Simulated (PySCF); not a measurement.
# C3H9BrSSi2 (SMILES [SiH3]SC[SiH2]/C=C\Br): what the fields show

The calculation's input:

```
{"job": {"kind": "uv", "xc": "CAM-B3LYP", "basis": "def2-SVPD", "nstates": 8, "ntriplets": 3}, "charge": 0, "multiplicity": 1}
Si     3.650867     0.590057     0.272193
S      2.077350    -0.821279    -0.064456
C      0.630119     0.230532     0.301803
Si    -0.914846    -0.855619     0.104223
C     -2.387663     0.270542     0.460237
C     -3.633461    -0.164679     0.406667
Br    -4.049318    -1.955903    -0.025530
H      4.857372    -0.158182    -0.019545
H      3.433515     1.721154    -0.625033
H      3.564212     1.037205     1.659422
H      0.742544     0.612356     1.314069
H      0.643782     1.069538    -0.390362
H     -0.984658    -1.359799    -1.268687
H     -0.872872    -1.942917     1.083958
H     -2.245676     1.311207     0.720379
H     -4.518865     0.424730     0.594219
```

Command:

```sh
OMP_NUM_THREADS=1 python probes_run.py task.json out
```

Geometry: GFN2-xTB.

Computed with PySCF 2.14.0, CAM-B3LYP/def2-SVPD, SCF density, gas phase.

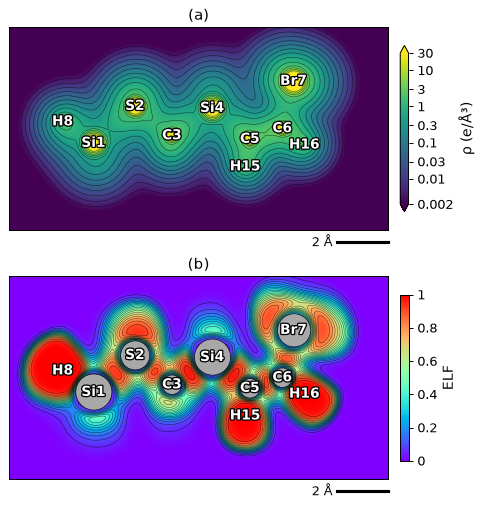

Figure 1. (a) total electron density; (b) ELF on the plane of atoms Si4, C5 and H15. Grey discs cover the atomic cores in the ELF map.

Question: What does the map show?

Answer: The plane passes through Si, S, C, Br and H nuclei.
C–C (1.32 Å): the density is about 2.3 e/Å³ at the midpoint; the ELF peaks at about 0.90 between the atoms (a short, multiple covalent bond).
C–S (1.83 Å): ρ at the midpoint is about 1.2 e/Å³; the ELF peaks at about 0.90 between the atoms (localised, covalent bonding).
C–Si (1.89 Å): ρ at the midpoint is about 0.94 e/Å³; the ELF peaks at about 1 between the atoms, as expected for a covalent bond.
C–Br (1.89 Å): the density is about 1.2 e/Å³ at the midpoint; the ELF peaks at about 0.90 between the atoms (a covalent bond).
Si–S (2.14 Å): ρ at the midpoint is about 0.83 e/Å³; the ELF peaks at about 0.95 between the atoms (localised, covalent bonding).
The ELF also peaks beside S2 and Br7, away from the bonds: lone-pair regions.

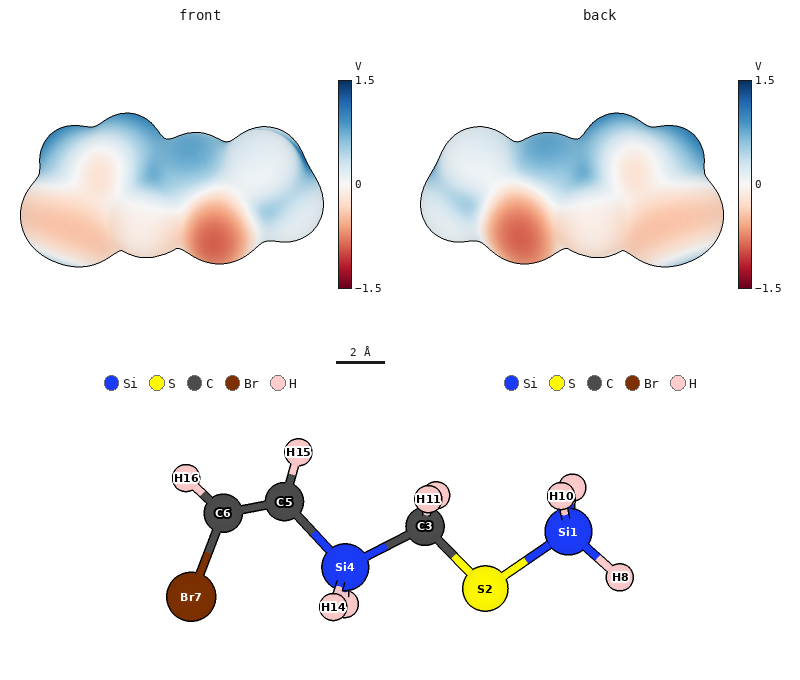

Figure 2. The molecular electrostatic potential painted on the density surface at 0.001 e/bohr³, seen from the front and from behind; the colour scale runs from red (negative) to blue (positive). The bare structure is drawn below in the same view.

Question: Describe the electrostatic potential map.

Answer: The most negative region (about −0.9 V) lies over S2, the most positive (about +1.0 V) over Si1 and H16. Br7 shows a σ-hole: about +0.5 V at the tip opposite its bond, against about −0.4 V on its flanks.

Question: What dipole moment does the calculation give?

Answer: Its dipole moment is 2.83 D.

Run time: the TDDFT CAM-B3LYP/def2-SVPD run behind this (16 atoms in its input) took 67 s on one thread of Intel Xeon 6975P-C, with a peak memory of 1.2 GiB. The host was shared, so the time is rough.
